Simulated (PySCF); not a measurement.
# Excited-state calculation, with input and output: AlBr4 (charge −1)

System: AlBr4, charge −1.
Method: TDDFT PW91/6-31G, vertical, gas phase, core orbitals frozen in the response (PySCF 2.14.0).

The geometry comes from this level: GFN2-xTB. It belongs to a series of runs on one base structure; here: PW91/6-31G; 12 states.

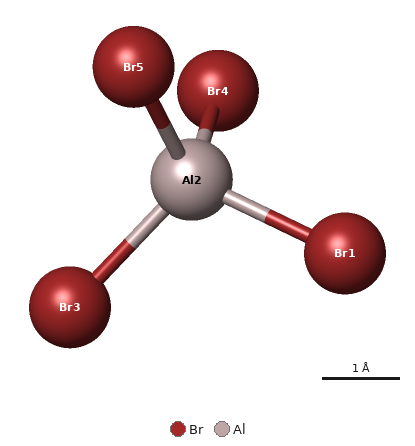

Fig. 1: The structure as given in the input (ball-and-stick view, seen at an oblique angle; atoms are numbered from 1 in the order of the input). Sticks mark near contacts.

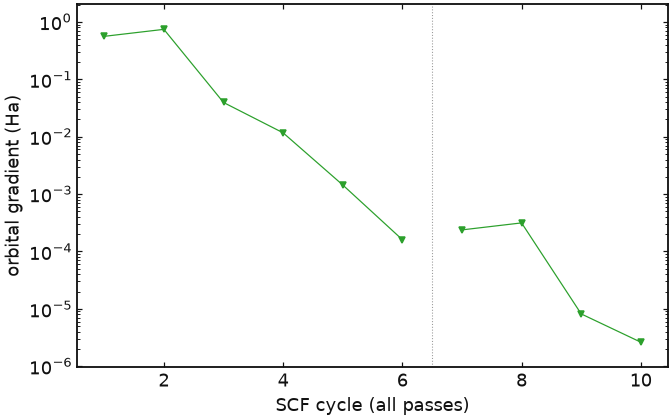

Fig. 2: Convergence of the self-consistent field: orbital gradient against the SCF cycle. The dotted line marks the change from a coarse to the final integration grid. The first 6 cycles use a coarse grid, the final grid takes over at cycle 7, and the field converges after 10 cycles in all.

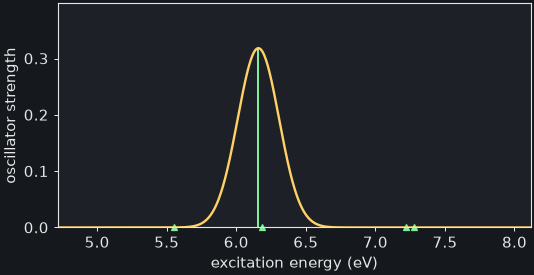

Fig. 3: Computed excitations as sticks (degenerate states added up, dark ones marked on the axis), with a Gaussian envelope of 0.35 eV full width at half maximum, scaled to the tallest. Of the 12 states the lowest lies at 5.55 eV (f = 0.000); the strongest line is at 6.16 eV, or 201 nm (f = 0.318, summed over 3 states that lie within 0.004 eV).

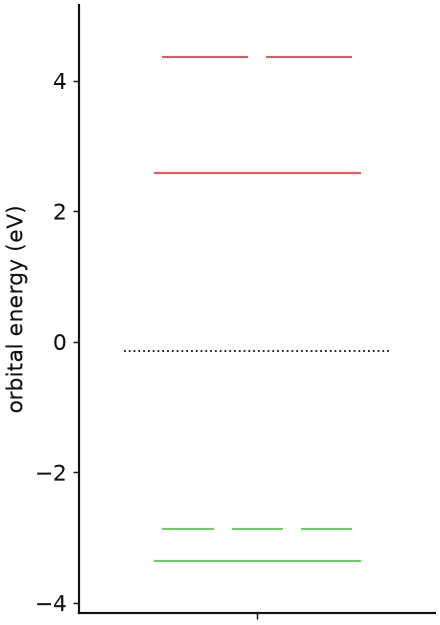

Fig. 4: Orbital energies near the frontier; the dotted line parts filled from empty levels, and levels within 0.02 eV of each other stand side by side. Highest filled −2.86 eV, lowest empty 2.59 eV, 5.45 eV apart.

The input that produced these results follows, with the program's output.

## Input file
```
{"job": {"kind": "uv", "xc": "PW91", "basis": "6-31G", "nstates": 12, "ntriplets": 5, "tda": false}, "charge": -1, "multiplicity": 1}
Br     0.359630    -1.741970    -1.487457
Al     0.001680     0.000811    -0.003302
Br    -0.694453     1.877388    -1.169525
Br     1.971465     0.476608     1.119365
Br    -1.629700    -0.609984     1.523734
```

The first line tells a small driver script what to run in PySCF; the rest is the geometry in Å.

Launch command:
```bash
OMP_NUM_THREADS=1 python <driver script> task.json out
```

## Output
```
coarse grid: 35680 points
cycle   1  E = -10538.3350108171  dE = -3.944e+00  |g| = 5.611e-01  |ddm| = 2.530e+00
cycle   2  E = -10538.2821477871  dE =  5.286e-02  |g| = 7.426e-01  |ddm| = 2.195e+00
cycle   3  E = -10538.4160429832  dE = -1.339e-01  |g| = 3.949e-02  |ddm| = 1.283e+00
cycle   4  E = -10538.4167114630  dE = -6.685e-04  |g| = 1.168e-02  |ddm| = 1.275e-01
cycle   5  E = -10538.4167689412  dE = -5.748e-05  |g| = 1.443e-03  |ddm| = 2.957e-02
cycle   6  E = -10538.4167697854  dE = -8.443e-07  |g| = 1.605e-04  |ddm| = 3.628e-03
final grid: 64192 points
cycle   7  E = -10538.4167045117  dE = -1.528e-07  |g| = 2.377e-04  |ddm| = 1.358e-03
cycle   8  E = -10538.4167044981  dE =  1.361e-08  |g| = 3.147e-04  |ddm| = 1.101e-03
cycle   9  E = -10538.4167045308  dE = -3.270e-08  |g| = 8.164e-06  |ddm| = 6.226e-04
cycle  10  E = -10538.4167045307  dE =  6.366e-11  |g| = 2.625e-06  |ddm| = 1.505e-05
converged SCF energy = -10538.4167045307

Static polarisability (au): isotropic 82.159, principal 82.135 82.157 82.185

Singlet excitations
state   eV       nm        f      main configurations
  1   5.5531    223.3   0.00000   H->L 1.00
  2   5.5533    223.3   0.00000   H-1->L 1.00
  3   5.5539    223.2   0.00000   H-2->L 1.00
  4   6.1590    201.3   0.10609   H-3->L 0.79, H-5->L 0.14
  5   6.1591    201.3   0.10610   H-4->L 0.80, H-5->L 0.09
  6   6.1593    201.3   0.10615   H-5->L 0.72, H-4->L 0.14, H-3->L 0.10
  7   6.1833    200.5   0.00003   H-6->L 1.00
  8   6.1839    200.5   0.00002   H-7->L 1.00
  9   7.2201    171.7   0.00000   H->L+2 0.26, H-1->L+3 0.22, H-2->L+1 0.17
 10   7.2804    170.3   0.00000   H->L+2 0.46, H-2->L+1 0.34, H-1->L+1 0.16
 11   7.2811    170.3   0.00000   H-1->L+3 0.26, H-1->L+1 0.23, H-2->L+1 0.21
 12   7.2819    170.3   0.00000   H-2->L+2 0.33, H->L+3 0.31, H-1->L+3 0.15

Triplet excitations (Tamm-Dancoff, eV): 5.3582 5.3584 5.3588 5.8213 5.8213
```

## Summary

```tsv
quantity	value
outcome	converged
total energy	−10538.416705 hartree
HOMO	−2.86 eV
LUMO	2.59 eV
mean polarisability	82.16 a.u.
lowest singlet excitation	5.55 eV
hardware	1 CPU thread, shared host
wall time	21 s
peak memory	0.55 GiB
```

## Remarks

Settings chosen away from the usual ones: PW91/6-31G; 12 states. Spin–orbit coupling is left out, which matters for the heavy atoms. The basis has no diffuse functions, and an anion's excited states can lie above the energy that detaches an electron; such roots aren't bound states.

Hardware used: one thread of Arm Neoverse V1. The machine was shared with other jobs.
